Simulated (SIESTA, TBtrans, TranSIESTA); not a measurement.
# Transport through two Ni(100) faces with their outer planes 5.0 Å apart, part 3 of 4

How much does the conductance of two Ni(100) faces with their outer planes 5.0 Å apart change when one lead's moments are turned? The current runs along the third cell vector; the first and last atoms are layers of the leads.

SIESTA 5.4.2, TranSIESTA 5.4.2 and TBtrans 5.4.2; LDA, numerical atomic orbitals (SZP), PseudoDojo norm-conserving files converted to PSML; Green functions with half-infinite leads (the session's first sound run).

So far. Step 2 (One principal layer of the lead): SIESTA lists orbital radii in bohr. The longest on the lead's atoms, 6.13 bohr, is 3.24 Å, so two such orbitals overlap up to 6.49 Å; the nearest atoms of layers two apart are 8.97 Å apart. The projectors of the pseudopotentials let the Hamiltonian reach a little farther than the overlap. Step 3 (Self-consistent junction, 0 V, case parallel): The open region is not held to a fixed charge; it ends 4.3e-4 electron under neutrality, which is small.

## (4) T(E) at 0 V, case parallel

This step: LDA, numerical atomic orbitals (SZP), PseudoDojo norm-conserving files converted to PSML; open system by non-equilibrium Green functions (TBtrans 5.4.2).

With the Hamiltonian fixed, the transmission follows on an energy grid along the real axis; no further self-consistency is needed.

The input, TBT.fdf:

```
TS.Voltage 0 eV
%block TBT.k
  20 0 0 0.0
  0 20 0 0.0
  0 0 1 0.0
%endblock TBT.k
%block TBT.Contour.line
  from -1.02 eV to 1.02 eV
  delta 0.04 eV
  method mid-rule
%endblock TBT.Contour.line
TBT.T.Bulk true
TBT.DOS.Gf true
TBT.T.Eig 0
TBT.Elecs.Eta 0.0001 eV
%include DEV.fdf
```

On the command line:

```sh
OMP_NUM_THREADS=1 mpirun -n 4 tbtrans TBT.fdf > parallel.tbt0.out
```

The log of the run:

```text
[set-up: chosen lines alone; mixer, timer, moment and ruler lines and repeats of a warning are left out throughout]
                           *  WELCOME TO TBtrans  *
reinit: Reading from file TBT.fdf
reinit: System Label: DEV
tbt: Number of transport k-points = 202
tbt: Electronic temperature (reference)             =  300.0000 K
tbt: No applied bias
tbt:           >> Electrodes <<
tbt: >> Left
tbt:   Chemical shift                               =    0.000000 eV
tbt:   Electronic temperature                       =  300.000000 K
tbt:   Electrode self-energy imaginary Eta          =  0.1000E-03 eV
tbt: >> Right
tbt:   Chemical shift                               =    0.000000 eV
tbt:   Electronic temperature                       =  300.000000 K
tbt:   Electrode self-energy imaginary Eta          =  0.1000E-03 eV
ts:              >> TBtrans contour <<
 Left principal cell is perfect!
 Right principal cell is perfect!
Region (4): [A]-device
  [ 5 -- 8 ]
  [ 1 -- 4 ]
  [ 5 -- 6 ]
  [ 9 -- 12 ]
  [ 7 -- 8 ]
Region (4): [TRI] device region
tbt: [memory] sum of electrode and sparse: 2.719 MB
tbt: Estimated file size of DEV.TBT_UP.nc: 6.258 MB
[...]
Currents (ensure entire Fermi function window):
Left -> Right, V [V] / I [A]:  0.00000     V /  0.00000     A
Left -> Right, V [V] / P [W]:  0.00000     V /  0.00000     W
[...]
tbt: Estimated file size of DEV.TBT_DN.nc: 6.258 MB
[...]
Currents (ensure entire Fermi function window):
Left -> Right, V [V] / I [A]:  0.00000     V /  0.00000     A
Left -> Right, V [V] / P [W]:  0.00000     V /  0.00000     W
```

It took 89 s on 4 MPI ranks of AMD EPYC 7B13 (Zen 3), shared host; peak memory 0.27 GiB.

Numbers from this step:

* transmission of spin up: 0.02448
* transmission of spin down: 0.03667
* open channels, spin up: 0.8121
* open channels, spin down: 2.366
* conductance: 0.03139 G₀
* conductance per area: 3.93e13 S/m²

Each spin. Table of transmission by energy, zero at the Fermi level:

```tsv
energy (eV)	up	down
-1.000	0.0706	0.0189
-0.920	0.0371	0.0382
-0.840	0.0504	0.0458
-0.800	0.0360	0.0423
-0.720	0.0285	0.0530
-0.600	0.0243	0.0763
-0.520	0.0218	0.0891
-0.400	0.0206	0.121
-0.360	0.0207	0.124
-0.320	0.0209	0.0877
-0.200	0.0218	0.0630
-0.120	0.0228	0.0409
0.000	0.0245	0.0367
0.120	0.0266	0.0304
0.200	0.0281	0.0213
0.320	0.0306	0.0276
0.400	0.0325	0.0242
0.480	0.0345	0.0248
0.600	0.0377	0.0268
0.720	0.0413	0.0294
0.800	0.0438	0.0313
0.880	0.0468	0.0335
1.000	0.0498	0.0366
```

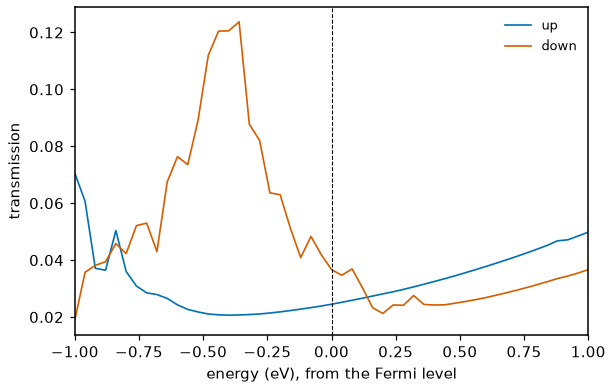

Transmission, plotted against energy.

At the mean Fermi level; k in fractions of b1, b2. Transmission by k, spin up, the first 40 of 202 rows:

```tsv
k1	k2	weight	t
-0.45	0	0.005	0.005276
-0.4	0	0.005	0.007713
-0.35	0	0.005	0.01489
-0.3	0	0.005	0.02661
-0.25	0	0.005	0.04269
-0.2	0	0.005	0.06355
-0.15	0	0.005	0.09374
-0.1	0	0.005	0.1473
-0.05	0	0.005	0.25
0	0	0.0025	0.341
0.5	0	0.0025	0.004774
-0.45	0.05	0.005	0.0052
-0.4	0.05	0.005	0.006759
-0.35	0.05	0.005	0.01319
-0.3	0.05	0.005	0.02406
-0.25	0.05	0.005	0.03898
-0.2	0.05	0.005	0.05774
-0.15	0.05	0.005	0.08337
-0.1	0.05	0.005	0.1253
-0.05	0.05	0.005	0.1958
0	0.05	0.005	0.25
0.05	0.05	0.005	0.1958
0.1	0.05	0.005	0.1253
0.15	0.05	0.005	0.08337
0.2	0.05	0.005	0.05774
0.25	0.05	0.005	0.03898
0.3	0.05	0.005	0.02406
0.35	0.05	0.005	0.01319
0.4	0.05	0.005	0.006759
0.45	0.05	0.005	0.0052
0.5	0.05	0.005	0.00426
-0.45	0.1	0.005	3.20e-8
-0.4	0.1	0.005	0.005278
-0.35	0.1	0.005	0.009765
-0.3	0.1	0.005	0.01847
-0.25	0.1	0.005	0.03113
-0.2	0.1	0.005	0.0462
-0.15	0.1	0.005	0.06442
-0.1	0.1	0.005	0.08998
-0.05	0.1	0.005	0.1253
```

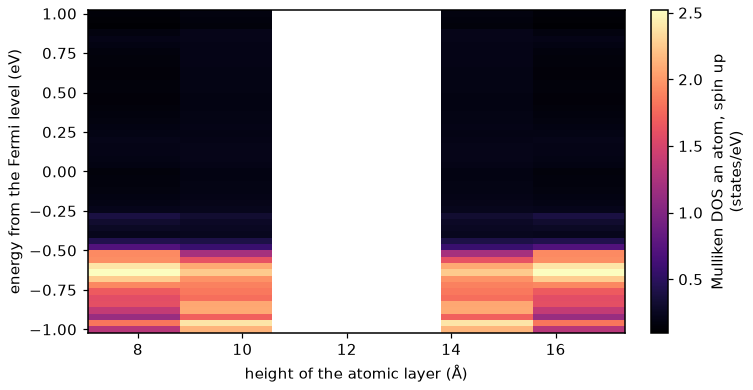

Mulliken DOS an atom, spin up over height of the atomic layer and energy from the Fermi level.

At the mean Fermi level; k in fractions of b1, b2. Transmission by k, spin down, the first 40 of 202 rows:

```tsv
k1	k2	weight	t
-0.45	0	0.005	6.63e-10
-0.4	0	0.005	1.21e-6
-0.35	0	0.005	0.04245
-0.3	0	0.005	0.03862
-0.25	0	0.005	0.05391
-0.2	0	0.005	0.06614
-0.15	0	0.005	0.07781
-0.1	0	0.005	0.1072
-0.05	0	0.005	0.6358
0	0	0.0025	0.359
0.5	0	0.0025	2.25e-10
-0.45	0.05	0.005	5.96e-4
-0.4	0.05	0.005	0.01741
-0.35	0.05	0.005	0.04274
-0.3	0.05	0.005	0.03954
-0.25	0.05	0.005	0.05411
-0.2	0.05	0.005	0.06271
-0.15	0.05	0.005	0.06942
-0.1	0.05	0.005	0.1937
-0.05	0.05	0.005	0.3755
0	0.05	0.005	0.6358
0.05	0.05	0.005	0.3755
0.1	0.05	0.005	0.1937
0.15	0.05	0.005	0.06942
0.2	0.05	0.005	0.06271
0.25	0.05	0.005	0.05411
0.3	0.05	0.005	0.03954
0.35	0.05	0.005	0.04274
0.4	0.05	0.005	0.01741
0.45	0.05	0.005	5.96e-4
0.5	0.05	0.005	2.57e-4
-0.45	0.1	0.005	0.01769
-0.4	0.1	0.005	0.01545
-0.35	0.1	0.005	0.03755
-0.3	0.1	0.005	0.03679
-0.25	0.1	0.005	0.048
-0.2	0.1	0.005	0.04975
-0.15	0.1	0.005	0.01678
-0.1	0.1	0.005	0.02709
-0.05	0.1	0.005	0.1937
```

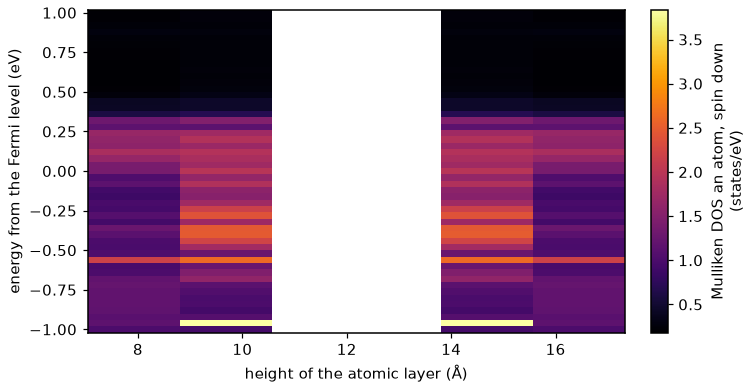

Mulliken DOS an atom, spin down over height of the atomic layer and energy from the Fermi level.

Each spin. Table of open channels of the lead by energy, zero at the Fermi level:

```tsv
energy (eV)	up	down
-1.000	2.01	1.43
-0.800	2.30	1.89
-0.600	2.44	1.83
-0.400	0.692	1.76
-0.200	0.782	2.03
0.000	0.812	2.37
0.200	0.852	1.73
0.400	0.882	0.862
0.600	0.942	0.812
0.800	0.942	0.852
1.000	0.922	0.942
```

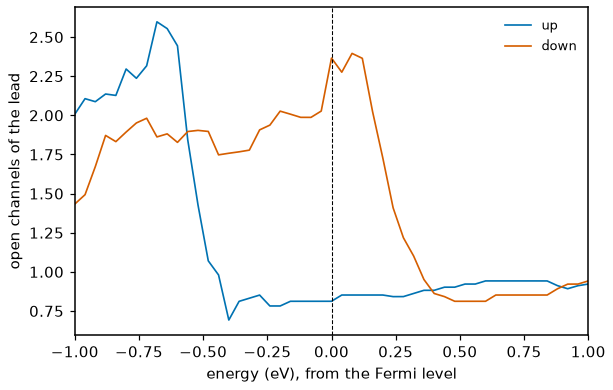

Open channels of the lead, plotted against energy.

The density of states has structure finer than the step of the table below, so its rows give means over 0.2 eV, whole bins alone (the curve runs from -1 to 1 eV). Peaks (eV: height): up -0.96: 8.44, -0.64: 9.54; down -0.96: 10.0, -0.68: 5.64, -0.56: 9.61, -0.36: 7.47, -0.28: 6.95, 0.12: 7.57.

Each spin; device region. The density of states by energy, zero at the Fermi level; means over each step; values in states/eV:

```tsv
energy (eV)	up	down
-0.8	7.09	4.49
-0.6	7.84	5.86
-0.4	1.68	6.43
-0.2	0.907	5.66
0.0	0.722	6.26
0.2	0.787	6.56
0.4	0.680	2.48
0.6	0.682	0.883
0.8	0.737	0.913
```

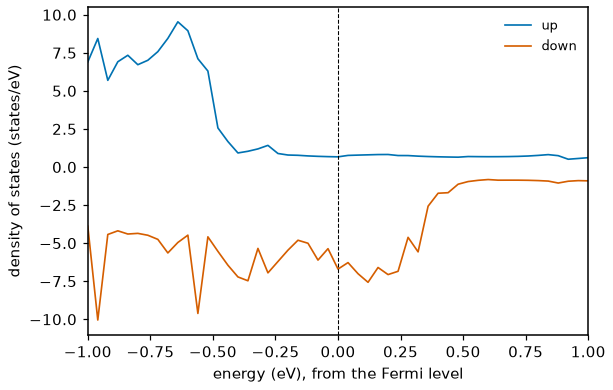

Density of states against energy. Down spins are drawn negative.

The conductance is 0.0314 G0. By hand: With G0 = 2e²/h = 77.48 µS, G = 0.0314 × 77.48 µS = 2.43 µS, a resistance of 411 kΩ a cell. Per area that is a resistance of 0.0255 Ω µm². The largest transmission for spin up lies at normal incidence, 0.34. The largest transmission for spin down lies at k = (-0.05, 0.00), 0.64.

## (5) The second electrode, moments turned, case antiparallel

This step: LDA, numerical atomic orbitals (SZP), PseudoDojo norm-conserving files converted to PSML; periodic bulk run (SIESTA 5.4.2).

System of this step: principal layer of the right lead, moments turned. The cell holds 4 atoms: 4 Ni. Cell: a = 2.489 Å, b = 2.489 Å, c = 7.040 Å, α = 90.0°, β = 90.0°, γ = 90.0°. The structure's axis is c.

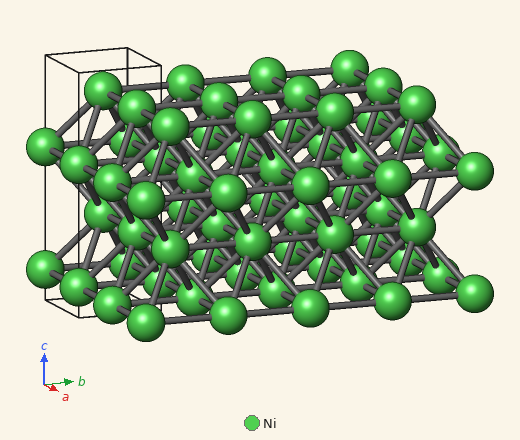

The cell of this step (nickel green). 3×4×1 cells are drawn. Some periodic images of atoms are drawn too.

With opposed moments the two leads differ, so the upper one needs an electrode run of its own, started with the moments turned.

The input, ELECR.fdf:

```
SystemLabel ELECR
NumberOfAtoms 4
NumberOfSpecies 1
%block ChemicalSpeciesLabel
  1 28 Ni
%endblock ChemicalSpeciesLabel
LatticeConstant 1.0 Ang
%block LatticeVectors
  2.489016 0.000000 0.000000
  0.000000 2.489016 0.000000
  0.000000 0.000000 7.040000
%endblock LatticeVectors
AtomicCoordinatesFormat Ang
%block AtomicCoordinatesAndAtomicSpecies
  0.000000 0.000000 0.880000 1
  1.244508 1.244508 2.640000 1
  0.000000 0.000000 4.400000 1
  1.244508 1.244508 6.160000 1
%endblock AtomicCoordinatesAndAtomicSpecies
%block DM.InitSpin
  1 -0.70
  2 -0.70
  3 -0.70
  4 -0.70
%endblock DM.InitSpin
XC.Functional LDA
XC.Authors PW92
PAO.BasisSize SZP
PAO.EnergyShift 0.01 Ry
PAO.SplitNorm 0.15
Mesh.Cutoff 300 Ry
ElectronicTemperature 300 K
Spin polarized
MaxSCFIterations 200
SCF.MustConverge true
SCF.DM.Tolerance 0.0001
SCF.H.Tolerance 0.001 eV
SCF.Mixer.Method Pulay
SCF.Mixer.Weight 0.05
SCF.Mixer.History 10
WriteMullikenPop 1
%block kgrid.MonkhorstPack
  10 0 0 0.0
  0 10 0 0.0
  0 0 14 0.0
%endblock kgrid.MonkhorstPack
Diag.ParallelOverK true
TS.HS.Save true
TS.DE.Save true
```

On the command line:

```sh
OMP_NUM_THREADS=1 mpirun -n 4 siesta ELECR.fdf > antiparallel.lead2.out
```

The log of the run:

```text
[set-up: chosen lines alone; mixer, timer, moment and ruler lines and repeats of a warning are left out throughout]
                           *  WELCOME TO SIESTA  *
reinit: Reading from file ELECR.fdf
reinit: System Label: ELECR
Semicore shell(s) with  8 electrons included in the valence for Ni
# WARNING: This information might be incomplete!
siesta: System type = bulk
initatomlists: Number of atoms, orbitals, and projectors:      4    52    72
redata: Spin configuration                          = collinear
redata: Mesh Cutoff                                 =   300.0000 Ry
redata: Max. number of SCF Iter                     =      200
Total number of electrons:    72.000000
siesta: k-grid: Number of k-points = 760
Attempting to read DM from file... Failed...
InitMesh: MESH = 30 x 30 x 80 = 72000
InitMesh: Mesh cutoff (required, used) =   300.000   356.892 Ry
[...]
iscf     Eharris(eV)        E_KS(eV)     FreeEng(eV)     dDmax    Ef(eV) dHmax(eV)
   scf:    1   -18234.503747   -18237.918209   -18237.931745  0.903867 -1.290145  7.873242
   scf:    2   -18239.771688   -18238.863124   -18238.876750  0.014927 -1.547015  6.946971
   scf:    3   -18243.131669   -18242.080260   -18242.095051  0.095933 -3.423165  0.272624
   scf:    4   -18242.095071   -18242.090178   -18242.104818  0.003973 -3.337678  0.232540
   scf:    5   -18242.099475   -18242.095042   -18242.109690  0.003964 -3.322951  0.049176
   scf:    6   -18242.095158   -18242.095102   -18242.109752  0.000123 -3.325486  0.039641
   scf:    7   -18242.095340   -18242.095262   -18242.109887  0.000840 -3.337524  0.008075
   scf:    8   -18242.095271   -18242.095266   -18242.109890  0.000084 -3.337086  0.006874
   scf:    9   -18242.095278   -18242.095273   -18242.109893  0.000172 -3.335607  0.002275
   scf:   10   -18242.095274   -18242.095273   -18242.109894  0.000033 -3.335290  0.001168
mix: Pulay -- inversion failed, > SVD [rank/size] 5 / 9
   scf:   11   -18242.095272   -18242.095273   -18242.109893  0.000020 -3.335161  0.000605
SCF Convergence by DM+H criterion
max |DM_out - DM_in|         :     0.0000197960
max |H_out - H_in|      (eV) :     0.0006054596
SCF cycle converged after 11 iterations
[...]
siesta: E_KS(eV) =           -18242.0953
[...]
Max    0.000000    constrained
[...]
siesta: Final energy (eV):
siesta:  Band Struct. =   -2663.374755
siesta:       Kinetic =    8668.073502
siesta:       Hartree =    5128.061488
siesta:         Edftu =       0.000000
siesta:       Eso     =       0.000000
siesta:    Ext. field =       0.000000
siesta:         Exch. =   -2141.750490
siesta:         Corr. =    -169.442400
siesta:     Bulk bias =       0.000000
siesta:   Exch.-corr. =   -2311.192890
siesta:  Ion-electron =  -19178.139907
siesta:       Ion-ion =  -10548.897464
siesta:       Ekinion =       0.000000
siesta: D3 dispersion =       0.000000
siesta:         Total =  -18242.095273
siesta:         Fermi =      -3.335161
[...]
WARNING: BASIS_ENTHALPY and BASIS_HARRIS_ENTHALPY files are deprecated. They will be removed in future releases.
[...]
Mulliken Atomic Populations:
Atom #   charge [q] valence [e]      Sz [e]  Species
     1    -0.000001   18.000001   -0.693238  Ni
     2    -0.000001   18.000001   -0.693238  Ni
     3     0.000001   17.999999   -0.693239  Ni
     4     0.000001   17.999999   -0.693239  Ni
-------------------------------------------
 Total    -0.000000               -2.772953
[...]
Job completed
Job completed
```

The job ended after 19 s (4 MPI ranks; peak memory 0.7 GiB).

This step gave:

| Property | Result |
| --- | --- |
| orbitals | 52 |

## (6) The junction at zero bias, case antiparallel

This step: LDA, numerical atomic orbitals (SZP), PseudoDojo norm-conserving files converted to PSML; open system by non-equilibrium Green functions (TranSIESTA 5.4.2).

System of this step: two Ni(100) faces with their outer planes 5.0 Å apart, antiparallel. The cell holds 12 atoms: 12 Ni. Its edges and angles: a = 2.489 Å, b = 2.489 Å, c = 24.360 Å, α = 90.0°, β = 90.0°, γ = 90.0°. Regions: left electrode layer, 4 atoms (4 Ni); scattering region, 4 atoms (4 Ni); right electrode layer, 4 atoms (4 Ni). The structure's axis is c.

Changed here: antiparallel.

The input, DEV.fdf:

```
SystemLabel DEV
NumberOfAtoms 12
NumberOfSpecies 1
%block ChemicalSpeciesLabel
  1 28 Ni
%endblock ChemicalSpeciesLabel
LatticeConstant 1.0 Ang
%block LatticeVectors
  2.489016 0.000000 0.000000
  0.000000 2.489016 0.000000
  0.000000 0.000000 24.360000
%endblock LatticeVectors
AtomicCoordinatesFormat Ang
%block AtomicCoordinatesAndAtomicSpecies
  0.000000 0.000000 0.880000 1
  1.244508 1.244508 2.640000 1
  0.000000 0.000000 4.400000 1
  1.244508 1.244508 6.160000 1
  0.000000 0.000000 7.920000 1
  1.244508 1.244508 9.680000 1
  0.000000 0.000000 14.680000 1
  1.244508 1.244508 16.440000 1
  0.000000 0.000000 18.200000 1
  1.244508 1.244508 19.960000 1
  0.000000 0.000000 21.720000 1
  1.244508 1.244508 23.480000 1
%endblock AtomicCoordinatesAndAtomicSpecies
%block DM.InitSpin
  1 0.70
  2 0.70
  3 0.70
  4 0.70
  5 0.70
  6 0.70
  7 -0.70
  8 -0.70
  9 -0.70
  10 -0.70
  11 -0.70
  12 -0.70
%endblock DM.InitSpin
XC.Functional LDA
XC.Authors PW92
PAO.BasisSize SZP
PAO.EnergyShift 0.01 Ry
PAO.SplitNorm 0.15
Mesh.Cutoff 300 Ry
ElectronicTemperature 300 K
Spin polarized
MaxSCFIterations 200
SCF.MustConverge true
SCF.DM.Tolerance 0.002
SCF.H.Tolerance 0.03 eV
TS.SCF.DM.Tolerance 0.0001
TS.SCF.H.Tolerance 2.205e-04 Ry
SCF.Mixer.Method Pulay
SCF.Mixer.Weight 0.05
SCF.Mixer.History 10
WriteMullikenPop 1
%block kgrid.MonkhorstPack
  10 0 0 0.0
  0 10 0 0.0
  0 0 2 0.0
%endblock kgrid.MonkhorstPack
%block TS.Elecs
  Left
  Right
%endblock TS.Elecs
%block TS.Elec.Left
  HS ELEC.TSHS
  DM-init bulk
  chemical-potential Left
  semi-inf-direction -A3
  electrode-position 1
  bulk true
  Eta 0.0001 eV
  Out-of-core true
  tbt.Out-of-core false
%endblock TS.Elec.Left
%block TS.Elec.Right
  HS ELECR.TSHS
  DM-init bulk
  chemical-potential Right
  semi-inf-direction +A3
  electrode-position end -1
  bulk true
  Eta 0.0001 eV
  Out-of-core true
  tbt.Out-of-core false
%endblock TS.Elec.Right
%block TS.ChemPots
  Left
  Right
%endblock TS.ChemPots
%block TS.ChemPot.Left
  mu V/2
  contour.eq
    begin
      C-Left
      T-Left
    end
%endblock TS.ChemPot.Left
%block TS.Contour.C-Left
  part circle
  from -130.0 eV + V/2 to -10 kT + V/2
  points 40
  method g-legendre
%endblock TS.Contour.C-Left
%block TS.Contour.T-Left
  part tail
  from prev to inf
  points 10
  method g-fermi
%endblock TS.Contour.T-Left
%block TS.ChemPot.Right
  mu -V/2
  contour.eq
    begin
      C-Right
      T-Right
    end
%endblock TS.ChemPot.Right
%block TS.Contour.C-Right
  part circle
  from -130.0 eV - V/2 to -10 kT - V/2
  points 40
  method g-legendre
%endblock TS.Contour.C-Right
%block TS.Contour.T-Right
  part tail
  from prev to inf
  points 10
  method g-fermi
%endblock TS.Contour.T-Right
TS.Elecs.Neglect.Principal true
TS.Contours.Eq.Pole 2.5 eV
%block TS.Contours.nEq
  neq
%endblock TS.Contours.nEq
%block TS.Contour.nEq.neq
  part line
  from -|V|/2 - 5 kT to |V|/2 + 5 kT
  delta 0.02 eV
  method mid-rule
%endblock TS.Contour.nEq.neq
Diag.ParallelOverK true
SaveElectrostaticPotential true
DM.UseSaveDM true
SolutionMethod transiesta
TS.Voltage 0 eV
TS.SCF.dQ.Converge false
TS.Contours.nEq.Eta 0.005 eV
```

On the command line:

```sh
OMP_NUM_THREADS=1 mpirun -n 4 siesta DEV.fdf > antiparallel.scf0.out
```

The log of the run:

```text
[...]
initatomlists: Number of atoms, orbitals, and projectors:     12   156   216
siesta: k-grid: Number of k-points = 116
ts: Voltage                                         =    0.0000 Volts
Attempting to read DM, EDM from TSDE file... Failed...
Attempting to read DM from file... Failed...
InitMesh: MESH = 30 x 30 x 256 = 230400
[...]
iscf     Eharris(eV)        E_KS(eV)     FreeEng(eV)     dDmax    Ef(eV) dHmax(eV)
[...]
ts-scf:   14   -66137.432233   -66137.436123   -66137.436123  0.000031 -3.760332  0.008013
[...]
ts-scf:   16   -66137.433184   -66137.434244   -66137.434244  0.000017 -3.760332  0.003081
ts-q:    71.784    71.740     0.235    71.740     0.235 -0.530E-02  0.488E-05
ts-scf:   17   -66137.434141   -66137.434191   -66137.434191  0.000007 -3.760332  0.002703
[...]
SCF Convergence by DM+H criterion
max |DM_out - DM_in|         :     0.0000065501
max |H_out - H_in|      (eV) :     0.0027033006
     Q(TS) - Q(dev)          :    -0.0053009072
SCF cycle converged after 17 iterations
Total charge                  [Q]  :    107.99735    107.99735    215.99470
Excess charge                [dQ]  : -5.30091E-03
siesta:         Total =  -54723.420519
siesta:         Fermi =      -3.760332
Job completed
```

It took 2.4 min on 4 MPI ranks; peak memory 0.8 GiB.

This step gave:

| Item | Value |
| --- | --- |
| orbitals | 156 |
| excess charge of the open region | -0.0053 e |

[end of part 3 of 4]

[Logs are printed without paths, hosts, clocks, repeated set-up lines and the standing remarks that a program may print on its own settings, such as how far it seeks lower states.]

[Hosts, paths, dates, database ids (printed as entryN), source tags and the programs' standing remarks are cut or masked in the printed files.]

[The hand estimate by Mott's formula is printed only where it lies within 25 % of the full integral.]
